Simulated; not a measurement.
# BiIr (rocksalt): response to moved atoms and strain

How does BiIr (rocksalt) push back when it is distorted? Each run changes the relaxed cell in one way. The start comes from a prototype table, not from a measured structure.

Computed with an electronic-structure code (DFT PBEsol, scalar-relativistic, plane waves, PAW, unless a step's input says otherwise).

### Step 1. The system as given

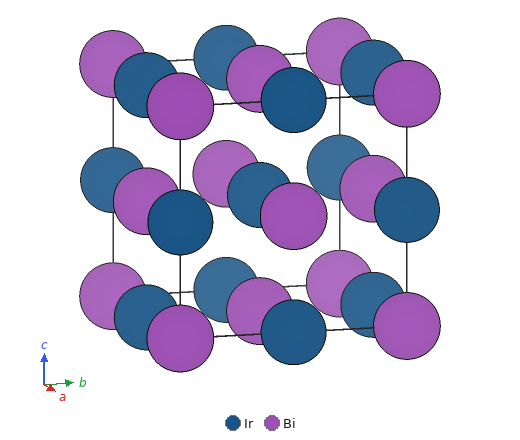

Start, viewed slightly off an axis; iridium blue, bismuth purple. Atoms on the faces are drawn again on the opposite ones. The cell drawn here is the conventional one, which holds 4 of the cells typed in the input.

Structure file:

```cif
data_structure
_symmetry_space_group_name_H-M 'P 1'
_symmetry_Int_Tables_number 1
_cell_length_a 3.9177
_cell_length_b 3.9177
_cell_length_c 3.9177
_cell_angle_alpha 60.000
_cell_angle_beta 60.000
_cell_angle_gamma 60.000
_cell_volume 42.52
loop_
_atom_site_label
_atom_site_type_symbol
_atom_site_fract_x
_atom_site_fract_y
_atom_site_fract_z
_atom_site_occupancy
Ir1 Ir 0.50000 0.50000 0.50000 1
Bi1 Bi 0.00000 0.00000 0.00000 1
```

An earlier run at PBEsol left this cell at 21.260 Å³/atom and 0.00 GPa (10×10×10 mesh).

The changes: atom 1 (Ir) moved 0.05 Å along y; strain e1 = +0.01, atoms carried along.

### Step 2. Atom 1 (Ir) moved 0.05 Å along y

The input, input.yaml:

```yaml
crystal:
  lattice:
    - [0.0, 2.7702558665, 2.7702558665]
    - [2.7702558665, 0.0, 2.7702558665]
    - [2.7702558665, 2.7702558665, 0.0]
  atoms:
    - { symbol: Ir, position: [0.5090244372, 0.4909755628, 0.5090244372] }
    - { symbol: Bi, position: [0.0, 0.0, 0.0] }
basis:
  ecutwfc: 420
  ecutrho_ratio: 4
kpoints:
  mp_grid: { grid: [10, 10, 10] }
hamiltonian:
  xc: pbesol
scf:
  occupations: { method: gaussian, width: 0.05 }
output:
  forces: true
  stress: true
  eigenvalues: true
```

Output:

```text
Warning: RAYON_NUM_THREADS=4 ignored (pool sized by the plan → 4); use --threads N
Engine: dft, aarch64-unknown-linux-gnu
Pseudopotentials: kind: paw
Pseudopotential: Ir, paw, valence charge 17, recommended cutoff 420 eV (normal), Ir.paw
Pseudopotential: Bi, paw, valence charge 15, recommended cutoff 420 eV (normal), Bi.paw
Functional definition: PBEsol
  exchange = pbesol_x
  correlation = pbesol_c
Crystal: 2 atoms, lattice volume = 42.520 Å³
Basis set: ecut = 420 eV, 869 PW (Γ), exchange–correlation on 54×54×54 points (8 copies of the dense FFT grid, shifted against one another)
Bands: 20, of which v1, the nominal top of the filled ones, is band 16 counted from 1 (15 counted from 0)
Symmetry: 8 space group operations
Space group: I4mm (ITA 107), of the structure as read, at distance tolerance 3.5e-5 Å
k-points: 102 of 1000 (time reversal used)
Non-local potential: Ir, projectors of the file, l = 0: 3, l = 1: 2, l = 2: 2, l = 3: 1
Non-local potential: Bi, projectors of the file, l = 0: 2, l = 1: 2, l = 2: 2, l = 3: 2
PAW form: soft (Blöchl's): semilocal exchange-correlation on the pseudo side does not see the compensation charge
PAW frozen core: Ir, regenerated for the run's functional, and the local potential with it (the file was generated under x = pbe(κ = 0.804, μ = 0.2195149727645171), c = pbe(β = 0.06672455060314922))
PAW frozen core: Bi, regenerated for the run's functional, and the local potential with it (the file was generated under x = pbe(κ = 0.804, μ = 0.2195149727645171), c = pbe(β = 0.06672455060314922))
PAW one-centre angular grid: Ir, 590 points (default); XC on 64 Gauss nodes
PAW one-centre angular grid: Bi, 590 points (default); XC on 64 Gauss nodes
Initial density: superposition of atomic densities (neutral atoms: chi_scale 0, normalization atom), corrected by the library's trained network
Initial wavefunctions: pseudopotential atomic-orbital guess
Functional: x = pbesol(κ = 0.804, μ = 0.12345679012345678), c = pbesol(β = 0.046)
SCF iter   1: F=—  HF=-24039.910950 eV  |F-HF|=—  |Δ(HF+E_count)|=         —  Δρ=5.93e-3  dr2=2.21e-2  ethr=1.77e-3  ⟨swp⟩=5.7  Hψ=8461  notcnv=0
preconditioner: auto → Kerker (q_TF=auto, 2.602 Å⁻¹)  [metal: Δε(μ)=0.020 eV  Ē_g=16.107 eV  σ=0.050 eV  W_gap=0.22  n_scr=14 (ndim 8)  ℏωp=27.9 eV  f_vac=0.000  D(μ)=1.71/eV (n_scr^D=14)]
SCF iter   2: F=—  HF=-24039.907295 eV  |F-HF|=—  |Δ(HF+E_count)|=   3.65e-3  Δρ=1.52e-3  dr2=8.92e-4  ethr=6.92e-5  ⟨swp⟩=2.2  Hψ=3363  notcnv=0
SCF iter   3: F=—  HF=-24039.907182 eV  |F-HF|=—  |Δ(HF+E_count)|=   1.13e-4  Δρ=6.22e-4  dr2=1.17e-4  ethr=2.79e-6  ⟨swp⟩=2.6  Hψ=3232  notcnv=0
SCF iter   4: F=—  HF=-24039.907192 eV  |F-HF|=—  |Δ(HF+E_count)|=   1.04e-5  Δρ=1.27e-4  dr2=8.63e-6  ethr=3.66e-7  ⟨swp⟩=2.8  Hψ=3658  notcnv=0
SCF iter   5: F=—  HF=-24039.907199 eV  |F-HF|=—  |Δ(HF+E_count)|=   7.25e-6  Δρ=3.64e-5  dr2=6.97e-7  ethr=2.70e-8  ⟨swp⟩=1.5  Hψ=2163  notcnv=0
SCF iter   6: F=-24039.907199 eV  HF=-24039.907199 eV  |F-HF|=6.34e-9  |Δ(HF+E_count)|=   7.17e-8  Δρ=6.02e-6  dr2=1.55e-8  ethr=3.13e-10  ⟨swp⟩=6.2  Hψ=9374  notcnv=0
SCF 1 converged in 6 iterations: F = -24039.907199 eV  dr2 = 1.55e-8
SCF converged after 6 iterations
Free energy (F): -24039.907199 eV
Harris-Foulkes:  -24039.907199 eV  (|F-HF|=6.34e-9)
Internal energy: -24039.905203 eV  (E = F + TS)
E sigma→0 (E₀):  -24039.906201 eV
Entropy (-TS):   -0.001996 eV (-0.998 meV/atom)
Fermi energy:    16.511392 eV
--- Per-component energies (eV) ---
  E_band       = -222.102806
  E_kinetic    = 930.231424
  E_local      = -2797.280396  (includes V_loc(G=0)·N_el)
  E_nonlocal   = 642.706166
  E_hartree    = 985.958539
  E_xc         = -415.496237
  E_vxc        = -442.482737  (∫ρ·V_xc dr)
  E_paw        = -19602.228386  (= ΣΔE_a)
  E_vpaw       = -527.192537  (= ΣTr[D̂ρ^β])
  E_aug_tail   = -0.000422  (compensation charges beyond the density's cutoff)
  E_ewald      = -3784.150927
  E_core_change = 0.355037  (= ΣΔE_core)
  E_smearing   = -0.001996  (= −TS)
  E_closure    = -0.000000  (closes the sum)
  Σ components = -24039.907199   (vs F -24039.907199, Δ=0.00e0)
--- Forces (eV/Å), atoms counted from 1 ---
  atom   1  Ir     0.00000000    -0.17444322     0.00000000
  atom   2  Bi    -0.00000000     0.17445033    -0.00000000
  max |Σ_I F_I| component: 7.10e-6 eV/Å
--- Stress (GPa, compression-positive) ---
        0.003836       0.000000       0.000000
        0.000000       0.508710       0.000000
        0.000000       0.000000       0.003836
  P = ⅓ Tr σ = 0.1721 GPa (1.721 kbar)
--- Band table (eV; the first three rows and the last of 102) ---
  k-point 0: bands = ["-74.6003", "-31.5346", "-31.5297", "-31.5297", "-6.2296", "-6.2271", "-6.1561", "-6.1561", "-6.1549", "3.2490", "14.4298", "14.4298", "14.4409", "14.7232", "14.7419", "18.4758", "18.4758", "18.4817", "20.5634", "23.9434"]
  k-point 1: bands = ["-74.6003", "-31.5353", "-31.5305", "-31.5300", "-6.2250", "-6.2225", "-6.1541", "-6.1521", "-6.1512", "3.3953", "14.1920", "14.3220", "14.3373", "14.5821", "14.5900", "17.2465", "18.9200", "18.9249", "21.9279", "24.0588"]
  k-point 2: bands = ["-74.6003", "-31.5372", "-31.5323", "-31.5307", "-6.2136", "-6.2112", "-6.1496", "-6.1409", "-6.1401", "3.8209", "13.2895", "13.7282", "13.7389", "14.7084", "14.7087", "16.0634", "19.9064", "19.9077", "22.8061", "24.8256"]
  k-point 101: bands = ["-74.6001", "-31.5448", "-31.5340", "-31.5340", "-6.2456", "-6.1952", "-6.1836", "-6.0830", "-6.0830", "5.3244", "12.0898", "13.5696", "15.1522", "15.4815", "15.4815", "15.6205", "15.6205", "16.1736", "18.1405", "25.0966"]
```

Wall time 3.5 s (4 threads of an Arm CPU, shared host); peak memory 0.48 GiB.

Result: volume 21.260 Å³/atom, pressure 0.17 GPa, metallic.

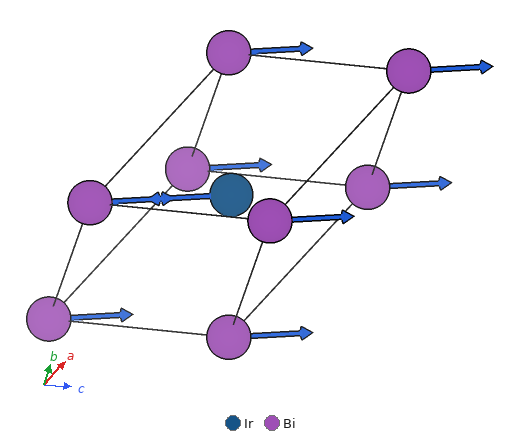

Forces on the atoms; the longest arrow is 0.17 eV/Å.

### Step 3. Strain e1 = +0.01, atoms carried along

The input, input.yaml:

```yaml
crystal:
  lattice:
    - [0.0, 2.7702558665, 2.7702558665]
    - [2.7979584252, 0.0, 2.7702558665]
    - [2.7979584252, 2.7702558665, 0.0]
  atoms:
    - { symbol: Ir, position: [0.5, 0.5, 0.5] }
    - { symbol: Bi, position: [0.0, 0.0, 0.0] }
basis:
  ecutwfc: 420
  ecutrho_ratio: 4
kpoints:
  mp_grid: { grid: [10, 10, 10] }
hamiltonian:
  xc: pbesol
scf:
  occupations: { method: gaussian, width: 0.05 }
output:
  forces: true
  stress: true
  eigenvalues: true
```

Output:

```text
Warning: RAYON_NUM_THREADS=4 ignored (pool sized by the plan → 4); use --threads N
[... 7 set-up lines as earlier in the session ...]
Crystal: 2 atoms, lattice volume = 42.945 Å³
Basis set: ecut = 420 eV, 869 PW (Γ), exchange–correlation on 54×54×54 points (8 copies of the dense FFT grid, shifted against one another)
Bands: 20, of which v1, the nominal top of the filled ones, is band 16 counted from 1 (15 counted from 0)
Symmetry: 16 space group operations
Space group: I4/mmm (ITA 139), of the structure as read, at distance tolerance 3.5e-5 Å
k-points: 102 of 1000
[... 10 set-up lines as earlier in the session ...]
SCF iter   1: F=—  HF=-24039.912159 eV  |F-HF|=—  |Δ(HF+E_count)|=         —  Δρ=5.84e-3  dr2=2.17e-2  ethr=1.77e-3  ⟨swp⟩=5.7  Hψ=8487  notcnv=0
preconditioner: auto → Kerker (q_TF=auto, 2.598 Å⁻¹)  [metal: Δε(μ)=0.003 eV  Ē_g=16.042 eV  σ=0.050 eV  W_gap=0.03  n_scr=14 (ndim 8)  ℏωp=27.8 eV  f_vac=0.000  D(μ)=1.91/eV (n_scr^D=14)]
SCF iter   2: F=—  HF=-24039.908651 eV  |F-HF|=—  |Δ(HF+E_count)|=   3.51e-3  Δρ=1.45e-3  dr2=8.07e-4  ethr=6.79e-5  ⟨swp⟩=2.2  Hψ=3356  notcnv=0
SCF iter   3: F=—  HF=-24039.908560 eV  |F-HF|=—  |Δ(HF+E_count)|=   9.07e-5  Δρ=6.10e-4  dr2=1.16e-4  ethr=2.52e-6  ⟨swp⟩=2.7  Hψ=3311  notcnv=0
SCF iter   4: F=—  HF=-24039.908573 eV  |F-HF|=—  |Δ(HF+E_count)|=   1.30e-5  Δρ=1.29e-4  dr2=9.26e-6  ethr=3.63e-7  ⟨swp⟩=3.0  Hψ=3862  notcnv=0
SCF iter   5: F=—  HF=-24039.908573 eV  |F-HF|=—  |Δ(HF+E_count)|=   1.64e-7  Δρ=3.59e-5  dr2=6.88e-7  ethr=2.89e-8  ⟨swp⟩=1.6  Hψ=2229  notcnv=0
SCF iter   6: F=-24039.908573 eV  HF=-24039.908573 eV  |F-HF|=3.43e-9  |Δ(HF+E_count)|=   6.74e-8  Δρ=5.63e-6  dr2=1.18e-8  ethr=3.13e-10  ⟨swp⟩=6.2  Hψ=9471  notcnv=0
SCF 1 converged in 6 iterations: F = -24039.908573 eV  dr2 = 1.18e-8
SCF converged after 6 iterations
Free energy (F): -24039.908573 eV
Harris-Foulkes:  -24039.908573 eV  (|F-HF|=3.43e-9)
Internal energy: -24039.906281 eV  (E = F + TS)
E sigma→0 (E₀):  -24039.907427 eV
Entropy (-TS):   -0.002291 eV (-1.146 meV/atom)
Fermi energy:    16.285282 eV
--- Per-component energies (eV) ---
  E_band       = -228.288415
  E_kinetic    = 929.662807
  E_local      = -2815.103032  (includes V_loc(G=0)·N_el)
  E_nonlocal   = 642.657679
  E_hartree    = 991.900427
  E_xc         = -415.277138
  E_vxc        = -442.186080  (∫ρ·V_xc dr)
  E_paw        = -19602.155688  (= ΣΔE_a)
  E_vpaw       = -527.119052  (= ΣTr[D̂ρ^β])
  E_aug_tail   = -0.000418  (compensation charges beyond the density's cutoff)
  E_ewald      = -3771.945954
  E_core_change = 0.355037  (= ΣΔE_core)
  E_smearing   = -0.002291  (= −TS)
  E_closure    = -0.000000  (closes the sum)
  Σ components = -24039.908573   (vs F -24039.908573, Δ=0.00e0)
--- Forces (eV/Å), atoms counted from 1 ---
  atom   1  Ir     0.00000000    -0.00000000     0.00000000
  atom   2  Bi    -0.00000000     0.00000000     0.00000000
  max |Σ_I F_I| component: 1.53e-28 eV/Å
--- Stress (GPa, compression-positive) ---
       -2.141301      -0.000000       0.000000
       -0.000000      -0.806212       0.000000
        0.000000       0.000000      -0.806212
  P = ⅓ Tr σ = -1.2512 GPa (-12.512 kbar)
--- Band table (eV; the first three rows and the last of 102) ---
  k-point 0: bands = ["-74.8021", "-31.7350", "-31.7350", "-31.7182", "-6.4331", "-6.4305", "-6.3625", "-6.3618", "-6.3618", "3.1077", "14.2237", "14.2756", "14.2756", "14.5399", "14.5516", "18.2143", "18.2143", "18.2404", "20.2384", "23.7551"]
  k-point 1: bands = ["-74.8020", "-31.7359", "-31.7353", "-31.7187", "-6.4286", "-6.4263", "-6.3604", "-6.3583", "-6.3581", "3.2520", "14.0317", "14.1373", "14.1581", "14.3943", "14.4051", "16.9924", "18.6622", "18.6663", "21.6078", "23.8620"]
  k-point 2: bands = ["-74.8020", "-31.7382", "-31.7360", "-31.7200", "-6.4174", "-6.4158", "-6.3561", "-6.3477", "-6.3473", "3.6713", "13.1282", "13.5497", "13.5504", "14.5173", "14.5321", "15.8317", "19.6310", "19.6542", "22.5322", "24.5588"]
  k-point 101: bands = ["-74.8018", "-31.7429", "-31.7413", "-31.7233", "-6.4389", "-6.3870", "-6.3552", "-6.3256", "-6.2885", "5.4103", "12.2275", "12.2639", "12.6205", "15.4246", "15.5344", "15.6277", "15.6415", "16.4292", "22.2779", "25.5113"]
```

It took 2.2 s on 4 threads of an Arm CPU, shared host; peak memory 0.46 GiB.

In short: volume 21.472 Å³/atom, pressure -1.25 GPa, metallic.

### Step 4. The distortions side by side

| change | change of free energy (meV/atom) | largest force (eV/Å) | largest change of stress (GPa) |
| --- | --- | --- | --- |
| atom 1 (Ir) moved 0.05 Å along y | 2.17 | 0.174 | 0.51 |
| strain e1 = +0.01, atoms carried along | 1.48 | 0.000 | 2.14 |

Moving atom 1 by 0.05 Å meets a restoring force of 0.174 eV/Å along the move, a force constant of about 3.5 eV/Å². The strain e1 = +0.01 changes that stress component by -2.14 GPa (compression positive), a ratio of 214 GPa; that is a secant over a finite strain with the atoms carried along, not the elastic constant. Not one of these changes lowers the energy. Spin–orbit coupling, which matters for such heavy elements, is left out.
